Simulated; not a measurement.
# CH2 (SMILES [CH2]): UBHLYP/3-21G

Aim: the electronic atomisation energy of CH2 at UBHLYP/3-21G, from 3 runs. 

The calculation is run with an electronic-structure code.

61 further runs of the same task are left out: 2 that didn't finish, 59 set aside as unsound or not needed.

### 1 Starting point

The species is CH2 (3 atoms), meant as a triplet with charge 0. SMILES: `[CH2]`. Geometry: relaxed at GFN2-xTB.

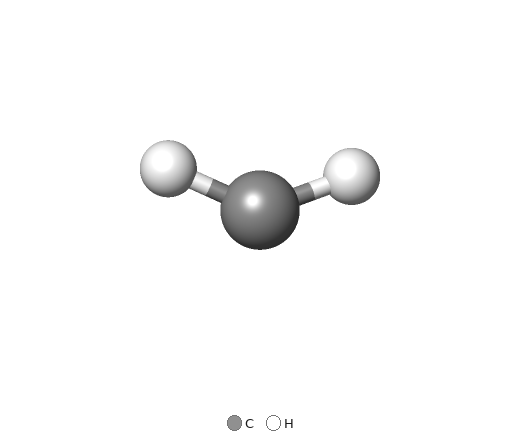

The structure, seen from a chosen angle (carbon grey, hydrogen white).

### 2 A single-point energy at UBHLYP/3-21G

File in.yaml:

```yaml
crystal:
  periodic: [false, false, false]
  atoms:
    - {symbol: C, position_ang: [0.161210, -0.206190, 0.067950]}
    - {symbol: H, position_ang: [0.548430, 0.731710, 0.380840]}
    - {symbol: H, position_ang: [-0.709640, -0.525520, -0.448790]}
basis:
  gaussian:
    orbitals: 3-21G.json
magnetization:
  spin_polarized: true
  initial_magnetization: 2
hamiltonian:
  xc: {name: BHLYP}
accuracy: high
```

The basis set 3-21G is read from a file made from the Basis Set Exchange's data (not shown).

Run with:

```
$ dft run in.yaml --threads 1 --pin off --max-ram 2610MiB --events-out events.jsonl --progress --plain --runs-dir runs
```

Standard output:

```text
Warning: RAYON_NUM_THREADS=1 ignored (pool sized by the plan → 1); use --threads N
Functional definition: BHLYP
  name "BHLYP"
  parameter a = 0.5
  exchange = (1 - a)*b88_x + a*exact_x
  correlation = lyp_c
250 factors; integrals over basis functions are off by at most 3.3e-9 eV
mean field evaluation 1: about -1058.4749 eV, gradient 8.6e0 eV
mean field evaluation 2: about -1058.8200 eV, gradient 3.9e0 eV
mean field evaluation 4: about -1058.9034 eV, gradient 1.3e-1 eV
mean field evaluation 8: about -1058.8946 eV, gradient 4.9e-3 eV
mean field evaluation 16: about -1058.8946 eV, gradient 3.4e-8 eV
mean field -1058.89456036 eV, -38.9136573487 hartree, gradient 3.4e-8 eV, S^2 2.006231; 0 other end points of the search recorded, 0 dependent functions left out
reference -1058.89457461 eV, -38.9136578724 hartree; 5, 3 occupied and 8, 10 virtual orbitals, 250 factors
Total energy: -1058.89457461 eV, -38.9136578724 hartree
```

Run time: 0.48 s. Hardware: 1 thread of Arm Neoverse V2, shared host.

### 3 The C atom at the same level

File in.yaml:

```yaml
crystal:
  periodic: [false, false, false]
  atoms:
    - {symbol: C, position_ang: [0.000000, 0.000000, 0.000000]}
basis:
  gaussian:
    orbitals: 3-21G.json
magnetization:
  spin_polarized: true
  initial_magnetization: 2
hamiltonian:
  xc: {name: BHLYP}
accuracy: high
```

The basis set 3-21G is read from a file made from the Basis Set Exchange's data (not shown).

Run the same way, it converges to -37.63350 Eh (log not shown).

### 4 The H atom, same level

File job.yaml:

```yaml
crystal:
  periodic: [false, false, false]
  atoms:
    - {symbol: H, position_ang: [0.000000, 0.000000, 0.000000]}
basis:
  gaussian:
    orbitals: 3-21G.json
magnetization:
  spin_polarized: true
  initial_magnetization: 1
hamiltonian:
  xc: {name: BHLYP}
accuracy: high
```

The basis set 3-21G is read from a file made from the Basis Set Exchange's data (not shown).

Run with:

```
$ dft run job.yaml --threads 1 --pin off --max-ram 2610MiB --events-out events.jsonl --progress --plain --runs-dir runs
```

Standard output:

```text
Warning: RAYON_NUM_THREADS=1 ignored (pool sized by the plan → 1); use --threads N
[... 5 set-up lines as earlier in the session ...]
3 factors; integrals over basis functions are off by at most 1.3e-8 eV
mean field evaluation 1: about -13.4432 eV, gradient 7.7e-1 eV
mean field evaluation 2: about -13.4479 eV, gradient 1.2e-1 eV
mean field evaluation 4: about -13.4476 eV, gradient 8.4e-5 eV
mean field evaluation 8: about -13.4476 eV, gradient 4.1e-10 eV
mean field -13.44761163 eV, -0.4941906121 hartree, gradient 7.3e-9 eV, S^2 0.750000; 0 other end points of the search recorded, 0 dependent functions left out
reference -13.44762028 eV, -0.4941909303 hartree; 1, 0 occupied and 1, 2 virtual orbitals, 3 factors
Total energy: -13.44762028 eV, -0.4941909303 hartree
```

Run time: 0.1 s. Hardware: 1 thread of Arm Neoverse V2, shared host.

### 5 Results

Level: UBHLYP/3-21G.

| quantity | value |
| --- | --- |
| molecule: total energy | -38.91366 Eh |
| molecule: ⟨S²⟩ | 2.006 |
| C atom: total energy | -37.63350 Eh |
| C atom: ⟨S²⟩ | 2.001 |
| H atom: total energy | -0.49419 Eh |
| H atom: ⟨S²⟩ | 0.750 |
| electronic atomisation energy | 7.940 eV |

In words: Taking the molecule apart into free atoms costs 7.94 eV (183 kcal/mol), before zero-point energy and without spin-orbit coupling. The basis has no polarisation functions, which makes bonds too weak.
